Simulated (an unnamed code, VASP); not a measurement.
# SiGe: VASP beside the unnamed code

Aim: how closely do two programs agree when they are given the same cell, functional and k mesh? The cell is generated by rule, not measured, and may not be a known phase. The cell is taken from a series of runs on this material, whose earlier steps may have relaxed or scaled it; both programs get it as it stands.

Main program and level: unnamed code; plane waves, with VASP 6.6.1 beside it; single point at r2SCAN.

The structure was built from a prototype and need not be the compound's stable phase.

## (1) The starting structure

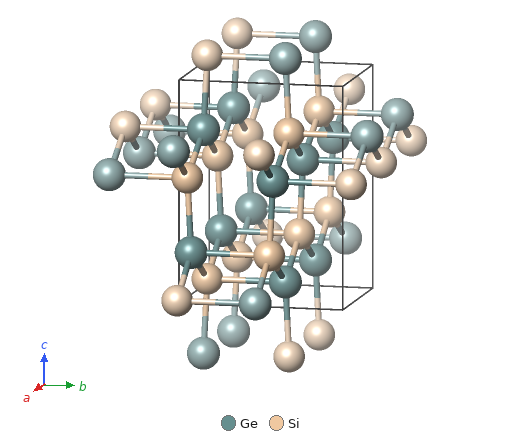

The cell as given, slightly off an axis (germanium teal, silicon light orange). 2×1×1 cells are drawn. Some periodic images of atoms are drawn too.

## (2) VASP: single point, r2SCAN

With cell and atoms fixed, the geometry can't cause a difference; cores, projectors, grids and the points listed under the comparison can.

Lines of VASP's logs that name or quote its potential files are left out.

INCAR

```
SYSTEM = SiGe
PREC = Accurate
ENCUT = 550
EDIFF = 1E-06
NELM = 120
ISMEAR = 1
SIGMA = 0.2
LREAL = .FALSE.
ALGO = Normal
METAGGA = R2SCAN
LASPH = .TRUE.
NBANDS = 44
LORBIT = 11
LWAVE = .FALSE.
LCHARG = .FALSE.
ISIF = 2
GGA_COMPAT = .FALSE.
LMIXTAU = .TRUE.
KPAR = 2
```

POSCAR

```
SiGe
1.0
   -4.2174392190      0.0000030808      0.0000000000
    0.0000000000      0.0000000000     -5.4161343387
   -0.0000053361     -7.3048190051      0.0000000000
Ge Si
4 4
Direct
    0.5000000000      0.7415376504      0.1666666667
    0.0000000000      0.7584623496      0.6666666667
    0.0000000000      0.2584623496      0.3333333333
    0.5000000000      0.2415376504      0.8333333333
    0.0000000000      0.7352293176      0.3333333333
    0.5000000000      0.7647706824      0.8333333333
    0.5000000000      0.2647706824      0.1666666667
    0.0000000000      0.2352293176      0.6666666667
```

KPOINTS

```
Automatic mesh
0
Gamma
8 8 6
0 0 0
```

PAW data sets: Ge_d and Si (PBE family, release 64).

The run is started by

```bash
mpirun -np 2 vasp_std
```

Numbers of over 12 decimals in the logs are rounded to 6 here.

Output:

```text
[banner, memory and clock lines left out]
running    2 mpi-ranks, on    1 nodes
 distrk:  each k-point on    1 cores,    2 groups
 distr:  one band on    1 cores,    1 groups

 POSCAR found type information on POSCAR GeSi
 POSCAR found :  2 types and       8 ions
|                                                                             |
|               ----> ADVICE to this user running VASP <----                  |
|                                                                             |
|     You enforced a specific xc type in the INCAR file but a different       |
|     [... a line on the potential file left out ...]
|     I HOPE YOU KNOW WHAT YOU ARE DOING!                                     |
|                                                                             |

 LDA part: xc-table for (None), standard interpolation
 POSCAR, INCAR and KPOINTS ok, starting setup
 FFT: planning ... GRIDC
 FFT: planning ... GRID_SOFT
 FFT: planning ... GRID
 WAVECAR not read
 entering main loop
       N       E                     dE             d eps       ncg     rms          rms(c)
DAV:   1     0.709234887336E+03    0.70923E+03   -0.35830E+04 10644   0.378E+03
DAV:   2     0.474007599972E+02   -0.66183E+03   -0.64359E+03  8800   0.979E+02
DAV:   3    -0.852588241745E+02   -0.13266E+03   -0.12949E+03  9796   0.228E+02
DAV:   4    -0.946250190736E+02   -0.93662E+01   -0.92257E+01 10604   0.655E+01
DAV:   5    -0.948719834514E+02   -0.24696E+00   -0.24633E+00 10248   0.117E+01    0.819E+00
DAV:   6    -0.910813729123E+02    0.37906E+01   -0.84731E-01  9572   0.102E+01    0.499E+00
DAV:   7    -0.830982341553E+02    0.79831E+01   -0.20425E+00  9504   0.804E+00    0.122E+00
DAV:   8    -0.858957676753E+02   -0.27975E+01   -0.92926E-01  9184   0.539E+00    0.546E-01
DAV:   9    -0.865053078149E+02   -0.60954E+00   -0.18069E-01  9712   0.190E+00    0.320E-01
DAV:  10    -0.868562342216E+02   -0.35093E+00   -0.41000E-01  9020   0.297E+00    0.341E-01
DAV:  11    -0.868746439378E+02   -0.18410E-01   -0.40557E-02  9204   0.113E+00    0.262E-01
DAV:  12    -0.868568520168E+02    0.17792E-01   -0.36657E-02  9192   0.902E-01    0.134E-01
DAV:  13    -0.868808900638E+02   -0.24038E-01   -0.19014E-02  9000   0.689E-01    0.698E-02
DAV:  14    -0.868817039043E+02   -0.81384E-03   -0.82551E-04 10096   0.167E-01    0.591E-02
DAV:  15    -0.868816225150E+02    0.81389E-04   -0.17237E-04  9760   0.767E-02    0.470E-02
DAV:  16    -0.868818764142E+02   -0.25390E-03   -0.40239E-04  9612   0.989E-02    0.143E-02
DAV:  17    -0.868819950714E+02   -0.11866E-03   -0.19312E-04  9132   0.683E-02    0.143E-02
DAV:  18    -0.868820324231E+02   -0.37352E-04   -0.25762E-05  7604   0.340E-02    0.677E-03
DAV:  19    -0.868820437977E+02   -0.11375E-04   -0.19291E-05  7496   0.325E-02    0.403E-03
DAV:  20    -0.868820481265E+02   -0.43287E-05   -0.28793E-06  8024   0.127E-02    0.123E-03
DAV:  21    -0.868820495823E+02   -0.14559E-05   -0.80671E-07  5380   0.585E-03    0.111E-03
DAV:  22    -0.868820494570E+02    0.12529E-06   -0.14425E-07  4768   0.246E-03
   1 F= -.86882049E+02 E0= -.86881845E+02  d E =-.613996E-03
```

Parts of OUTCAR (step 2):

```text
ion  position               nearest neighbor table
   1  0.500  0.742  0.167-   5 2.44   5 2.44   6 2.44   7 2.58   7 2.83
   2  0.000  0.758  0.667-   6 2.44   6 2.44   5 2.44   8 2.58   8 2.83
   3  0.000  0.258  0.333-   7 2.44   7 2.44   8 2.44   5 2.58   5 2.83
   4  0.500  0.242  0.833-   8 2.44   8 2.44   7 2.44   6 2.58   6 2.83
   5  0.000  0.735  0.333-   1 2.44   1 2.44   2 2.44   3 2.58   3 2.83
   6  0.500  0.765  0.833-   2 2.44   2 2.44   1 2.44   4 2.58   4 2.83
   7  0.500  0.265  0.167-   3 2.44   3 2.44   4 2.44   1 2.58   1 2.83
   8  0.000  0.235  0.667-   4 2.44   4 2.44   3 2.44   2 2.58   2 2.83

  LATTYP: Found a simple orthorhombic cell.
 ALAT       =     4.2174392190
 B/A-ratio  =     1.2842234487
 C/A-ratio  =     1.7320508076

 Subroutine GETGRP returns: Found  8 space group operations
 (whereof  2 operations were pure point group operations)

The static configuration has the point symmetry C_1h.
 The point group associated with its full space group is D_2h.

 Found    100 irreducible k-points:

   k-points           NKPTS =    100   k-points in BZ     NKDIM =    100   number of bands    NBANDS=     44

   dimension x,y,z NGX =    32 NGY =   42 NGZ =   56
   dimension x,y,z NGXF=    64 NGYF=   84 NGZF=  112

   ENCUT  =  550.0 eV  40.42 Ry    6.36 a.u.   8.06 10.36 13.97*2*pi/ulx,y,z

   NELECT =      72.0000    total number of electrons

 k-points in reciprocal lattice and weights: Automatic mesh
   0.00000000  0.00000000  0.00000000       0.003
   0.12500000  0.00000000  0.00000000       0.005
   0.25000000  0.00000000  0.00000000       0.005
   0.37500000  0.00000000  0.00000000       0.005
   0.50000000  0.00000000  0.00000000       0.003
   0.00000000  0.12500000  0.00000000       0.005
   0.12500000  0.12500000  0.00000000       0.010
   0.25000000  0.12500000  0.00000000       0.010
   0.37500000  0.12500000  0.00000000       0.010
[...]
0.37500000  0.50000000  0.50000000       0.005
   0.50000000  0.50000000  0.50000000       0.003

 average (electrostatic) potential at core
       1 -78.5528       2 -78.5528       3 -78.5528       4 -78.5528       5 -87.1729
       6 -87.1729       7 -87.1729       8 -87.1729

 E-fermi :   5.4309

 k-point     1 :       0.0000    0.0000    0.0000
  band No.  band energies     occupation
    ...
     33       3.0975      2.00000
     34       4.1330      2.00000
     35       4.1574      2.00000
     36       5.2987      1.89138
     37       5.3036      1.87153
     38       6.5045     -0.00000
     39       7.0485     -0.00000
     40       7.0766     -0.00000
     41       7.3608     -0.00000
     42       8.3267     -0.00000
    ...

 k-point     2 :       0.1250    0.0000    0.0000
  band No.  band energies     occupation
    ...
     33       3.6596      2.00000
     34       3.8978      2.00000
     35       4.2682      2.00000
     36       5.1130      2.04709
     37       5.1699      2.06913
     38       6.1184     -0.00001
     39       6.9852     -0.00000
     40       7.5306     -0.00000
     41       8.2638     -0.00000
     42       9.1977     -0.00000
    ...

 k-point     3 :       0.2500    0.0000    0.0000
  band No.  band energies     occupation
    ...
     33       2.7545      2.00000
     34       3.0407      2.00000
     35       4.5911      2.00000
     36       5.0064      2.01054
     37       5.0901      2.03673
     38       7.0161     -0.00000
     39       7.2580     -0.00000
     40       8.6302     -0.00000
     41       9.0542     -0.00000
     42       9.2341     -0.00000
    ...

  Total       -0.0637656     -0.1076940      1.6544546     -0.0000000     -0.0000000     -0.0000000
  in kB       -0.6122788     -1.0340805     15.8861159     -0.0000003     -0.0000000     -0.0000000
  external PRESSURE =       4.7465856 kB  Pullay stress =       0.0000000 kB

  energy-cutoff  :      550.00
  volume of cell :      166.86
      direct lattice vectors                 reciprocal lattice vectors
    -4.217439219  0.000003081  0.000000000    -0.237110708  0.000000173  0.000000000
     0.000000000  0.000000000 -5.416134339     0.000000000  0.000000000 -0.184633530
    -0.000005336 -7.304819005  0.000000000    -0.000000100 -0.136895931  0.000000000

 POSITION                                       TOTAL-FORCE (eV/Angst)
 -----------------------------------------------------------------------------------
     -2.10872     -1.21747     -4.01627         0.000000      0.005261      0.068350
     -0.00000     -4.86988     -4.10793         0.000000      0.005261     -0.068350
     -0.00000     -2.43494     -1.39987        -0.000000     -0.005261     -0.068350
     -2.10872     -6.08735     -1.30820        -0.000000     -0.005261      0.068350
     -0.00000     -2.43494     -3.98210        -0.000000     -0.008859      0.025459
     -2.10872     -6.08735     -4.14210        -0.000000     -0.008859     -0.025459
     -2.10872     -1.21747     -1.43403         0.000000      0.008859     -0.025459
     -0.00000     -4.86988     -1.27403         0.000000      0.008859      0.025459
 -----------------------------------------------------------------------------------
    total drift:                               -0.000000      0.000000      0.000000

  FREE ENERGIE OF THE ION-ELECTRON SYSTEM (eV)
  ---------------------------------------------------
  free  energy   TOTEN  =       -86.8820494570 eV

  energy  without entropy=      -86.8814354606  energy(sigma->0) =      -86.88184479

 total charge
# of ion       s       p       d       tot
------------------------------------------
    1        1.138   1.235  10.035  12.408
    2        1.138   1.235  10.035  12.408
    3        1.138   1.235  10.035  12.408
    4        1.138   1.235  10.035  12.408
    5        0.801   0.820   0.000   1.621
    6        0.801   0.820   0.000   1.621
    7        0.801   0.820   0.000   1.621
    8        0.801   0.820   0.000   1.621
--------------------------------------------------
tot          7.757   8.218  40.140  56.115

[... 3 further parts left out ...]
```

The run ends at a pressure of 0.47 GPa, with forces up to 0.069 eV/Å.

## (3) the unnamed code: single point, r2SCAN

The unnamed code runs on its default PAW (the set named soft_2) files.

The same cell, functional, mesh and smearing now go to the unnamed code, which takes its cutoff from its data sets.

input.yaml

```yaml
crystal:
  lattice:
    - [-4.217439219, 3.0808e-06, 0.0]
    - [0.0, 0.0, -5.4161343387]
    - [-5.3361e-06, -7.3048190051, 0.0]
  atoms:
    - { symbol: Ge, position: [0.5, 0.7415376504, 0.1666666667] }
    - { symbol: Ge, position: [0.0, 0.7584623496, 0.6666666667] }
    - { symbol: Ge, position: [0.0, 0.2584623496, 0.3333333333] }
    - { symbol: Ge, position: [0.5, 0.2415376504, 0.8333333333] }
    - { symbol: Si, position: [0.0, 0.7352293176, 0.3333333333] }
    - { symbol: Si, position: [0.5, 0.7647706824, 0.8333333333] }
    - { symbol: Si, position: [0.5, 0.2647706824, 0.1666666667] }
    - { symbol: Si, position: [0.0, 0.2352293176, 0.6666666667] }
kpoints:
  mp_grid: { grid: [8, 8, 6] }
hamiltonian:
  xc: r2scan
scf:
  occupations: { method: methfessel_paxton, width: 0.2 }
output:
  forces: true
  stress: true
  eigenvalues: true
```

The run is started by

```bash
dft run input.yaml --threads 4 --pin off --max-ram 7168MiB --backend cpu --events-out ev --progress --plain --runs-dir out
```

Output:

```text
Engine: dft, aarch64-unknown-linux-gnu
Pseudopotentials: kind: paw
Pseudopotential: Ge, paw, valence charge 14, recommended cutoff 500 eV (meta_gga), Ge.paw
Pseudopotential: Si, paw, valence charge 4, recommended cutoff 500 eV (meta_gga), Si.paw
Functional definition: r2SCAN
  parameter k0 = 0.174
  parameter k1 = 0.065
  parameter a1 = 4.9479
  exchange = r2scan_x(k0 = k0, k1 = k1, a1 = a1)
  correlation = r2scan_c
Crystal: 8 atoms, lattice volume = 166.858 Å³
Basis set: ecut = 500 eV, 4255 PW (Γ), exchange–correlation on 128×160×216 points (64 copies of the dense FFT grid, shifted against one another)
Bands: 44, of which v1, the nominal top of the filled ones, is band 36 counted from 1 (35 counted from 0)
Symmetry: 8 space group operations
Space group: Pnma (ITA 62), of the structure as read, at distance tolerance 5.5e-5 Å
k-points: 100 of 384
Non-local potential: Ge, projectors of the file, l = 0: 2, l = 1: 2, l = 2: 3, l = 3: 1
Non-local potential: Si, projectors of the file, l = 0: 2, l = 1: 2, l = 2: 2
PAW form: soft (Blöchl's): semilocal exchange-correlation on the pseudo side does not see the compensation charge
PAW frozen core: Ge, regenerated for the run's functional (the file was generated under x = pbe(κ = 0.804, μ = 0.219515), c = pbe(β = 0.066725))
PAW frozen core: Si, regenerated for the run's functional (the file was generated under x = pbe(κ = 0.804, μ = 0.219515), c = pbe(β = 0.066725))
PAW one-centre angular grid: Ge, 590 points (default); XC on 160 Gauss nodes
PAW one-centre angular grid: Si, 302 points (default); XC on 160 Gauss nodes
Initial density: superposition of atomic densities (neutral atoms: chi_scale 0, normalization atom), corrected by the library's trained network
Initial wavefunctions: pseudopotential atomic-orbital guess
Functional: x = r2scan, c = r2scan; τ floored in thin density (d = 2e-4 eV/Å³)
SCF iter   1: F=—  HF=-19764.160163 eV  |F-HF|=—  |Δ(HF+E_count)|=         —  Δρ=7.02e-3  dr2=8.14e-2  dr2_τ=2.02e-2  ethr=1.77e-3  ⟨swp⟩=7.3  Hψ=17938  notcnv=0
preconditioner: auto → LDOS  [metal: Δε(μ)=0.012 eV  Ē_g=8.143 eV  σ=0.200 eV  W_gap=0.05  n_scr=38 (ndim 8)  ℏωp=16.3 eV  f_vac=0.024  D(μ)=3.39/eV (n_scr^D=20)  β→1.0]
SCF iter   2: F=—  HF=-19764.224990 eV  |F-HF|=—  |Δ(HF+E_count)|=   6.48e-2  S|Δr|=    0.00e0  Δρ=4.55e-3  dr2=2.27e-2  dr2_τ=2.02e-4  ethr=1.13e-4  ⟨swp⟩=2.0  Hψ=9414  notcnv=0  defer=186
SCF iter   3: F=—  HF=-19764.196925 eV  |F-HF|=—  |Δ(HF+E_count)|=   2.81e-2  S|Δr|=    0.00e0  Δρ=9.50e-4  dr2=1.14e-3  dr2_τ=2.37e-5  ethr=3.16e-5  ⟨swp⟩=2.0  Hψ=7833  notcnv=0  defer=186
SCF iter   4: F=—  HF=-19764.196587 eV  |F-HF|=—  |Δ(HF+E_count)|=   3.38e-4  S|Δr|=    0.00e0  Δρ=2.05e-4  dr2=6.78e-5  dr2_τ=6.99e-7  ethr=1.59e-6  ⟨swp⟩=2.0  Hψ=7828  notcnv=0  defer=186
SCF iter   5: F=—  HF=-19764.196654 eV  |F-HF|=—  |Δ(HF+E_count)|=   6.73e-5  S|Δr|=    0.00e0  Δρ=5.23e-5  dr2=8.39e-6  dr2_τ=1.08e-7  ethr=9.41e-8  ⟨swp⟩=2.0  Hψ=7836  notcnv=0  defer=185
SCF iter   6: F=—  HF=-19764.196654 eV  |F-HF|=—  |Δ(HF+E_count)|=   2.89e-7  S|Δr|=    0.00e0  Δρ=1.13e-5  dr2=2.16e-7  dr2_τ=5.10e-9  ethr=1.16e-8  ⟨swp⟩=3.0  Hψ=8647  notcnv=0  defer=183
SCF iter   7: F=-19764.196654 eV  HF=-19764.196654 eV  |F-HF|=7.65e-9  |Δ(HF+E_count)|=   1.85e-7  S|Δr|=    0.00e0  Δρ=2.26e-6  dr2=8.02e-9  dr2_τ=1.61e-10  ethr=1.39e-10  ⟨swp⟩=9.6  Hψ=17689  notcnv=0
SCF 1 converged in 7 iterations: F = -19764.196654 eV  dr2 = 8.02e-9
  greatest PAW one-centre occupation: 0.998 electrons in one spin orbital (limit 2), on the Ge atom at site 2 (counted from 0), in its partial waves of l = 2
SCF converged after 7 iterations
Stability not checked: this state was not tested for a lower state beside it, because cold or Methfessel-Paxton smearing, or corrected tetrahedra, fill the levels in a way that the test cannot read (fill_not_monotonic; see scf.lower_state_search)
Free energy (F): -19764.196654 eV
Harris-Foulkes:  -19764.196654 eV  (|F-HF|=7.65e-9)
Internal energy: -19764.196042 eV  (E = F + TS)
E sigma→0 (E₀):  -19764.196501 eV
Entropy (-TS):   -0.000612 eV (-0.076 meV/atom)
Fermi energy:    7.575748 eV
--- Per-component energies (eV) ---
  E_band       = -630.187197
  E_kinetic    = 602.435009
  E_local      = -10547.140521  (includes V_loc(G=0)·N_el)
  E_nonlocal   = 1776.395543
  E_hartree    = 4644.493993
  E_xc         = -481.382117
  E_vxc        = -470.208646  (∫ρ·V_xc dr)
  E_paw        = -10209.392544  (= ΣΔE_a)
  E_vpaw       = -1304.327356  (= ΣTr[D̂ρ^β])
  E_aug_tail   = 0.000087  (compensation charges beyond the density's cutoff)
  E_vtau       = 23.672794  (kinetic-family band-sum trace: ∫τ·v_τ [+ j·A + Jᵃ·Aᵃ] dr)
  E_ewald      = -5544.956698
  E_core_change = -4.648795  (= ΣΔE_core)
  E_smearing   = -0.000612  (= −TS)
  E_closure    = 0.000000  (closes the sum)
  Σ components = -19764.196654   (vs F -19764.196654, Δ=0.00e0)
--- Forces (eV/Å), atoms counted from 1 ---
  atom   1  Ge     0.00000000     0.00398060     0.07265979
  atom   2  Ge     0.00000000     0.00398060    -0.07265979
  atom   3  Ge    -0.00000000    -0.00398060    -0.07265979
  atom   4  Ge    -0.00000000    -0.00398060     0.07265979
  atom   5  Si    -0.00000001    -0.00859778     0.02558562
  atom   6  Si    -0.00000001    -0.00859778    -0.02558562
  atom   7  Si     0.00000001     0.00859778    -0.02558562
  atom   8  Si     0.00000001     0.00859778     0.02558562
  max |Σ_I F_I| component: 6.94e-18 eV/Å
--- Stress (GPa, compression-positive) ---
       -0.066805      -0.000000       0.000000
       -0.000000      -0.115580       0.000000
        0.000000       0.000000       1.642351
  P = ⅓ Tr σ = 0.4867 GPa (4.867 kbar)
--- Band table (eV; the first three rows and the last of 100) ---
  k-point 0: bands = [... 32 lower, 5.2437, 6.2758, 6.3009, 7.4406, 7.4458, 8.6545, 9.1897, 9.2178, ... 4 higher]
  k-point 1: bands = [... 32 lower, 5.8913, 6.3343, 6.3522, 6.7501, 7.3317, 8.3977, 9.1473, 9.4885, ... 4 higher]
  k-point 2: bands = [... 32 lower, 5.8801, 6.4729, 6.5037, 6.6706, 7.0672, 7.7708, 9.3589, 10.2224, ... 4 higher]
  k-point 99: bands = [... 32 lower, 7.2848, 7.2848, 7.2848, 7.2848, 8.3996, 8.3996, 8.3996, 8.3996, ... 4 higher]
```

Run time: 17 s. Hardware: 4 threads of Arm Neoverse V2, shared host; peak memory 1.2 GiB.

Reading the cycles: dr2 is the Hartree energy of the density residual (eV), the measure of convergence; HF is the Harris–Foulkes estimate of the energy, which meets the free energy F at convergence.

The run ends at a pressure of 0.49 GPa, with forces up to 0.073 eV/Å.

## (4) Comparison

Known differences besides the PAW data sets themselves: VASP keeps PBE cores, the unnamed code makes them for the functional; the cutoff is 500 eV in the unnamed code and 550 eV in VASP. Total energies have different zeros and are not compared.

Compared:

| quantity | unnamed code | VASP | difference |
| --- | --- | --- | --- |
| pressure (GPa) | 0.49 | 0.47 | +0.01 |

Forces (eV/Å; atoms numbered as in POSCAR):

| atom | unnamed code x, y, z | VASP x, y, z |
| --- | --- | --- |
| Ge1 | 0.000, 0.004, 0.073 | 0.000, 0.005, 0.068 |
| Ge2 | 0.000, 0.004, -0.073 | 0.000, 0.005, -0.068 |
| Ge3 | 0.000, -0.004, -0.073 | 0.000, -0.005, -0.068 |
| Ge4 | 0.000, -0.004, 0.073 | 0.000, -0.005, 0.068 |
| Si5 | 0.000, -0.009, 0.026 | 0.000, -0.009, 0.025 |
| Si6 | 0.000, -0.009, -0.026 | 0.000, -0.009, -0.025 |
| Si7 | 0.000, 0.009, -0.026 | 0.000, 0.009, -0.025 |
| Si8 | 0.000, 0.009, 0.026 | 0.000, 0.009, 0.025 |

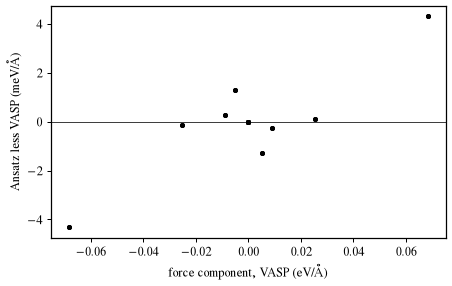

Difference of the force components against their size.

The forces differ by 1.8 meV/Å r.m.s., which is 6.1 % of the r.m.s. force of 0.03 eV/Å (both taken over all components).

[end of part 1 of 2]

[Lines on the potential files, build, host, timing and source positions are cut from VASP's logs without a mark.]

[Logs are printed without paths, hosts, clocks, repeated set-up lines and the standing remarks that a program may print on its own settings, such as how far it seeks lower states.]

[Hosts, paths, dates, database ids (printed as entryN), source tags and the programs' standing remarks are cut or masked in the printed files.]
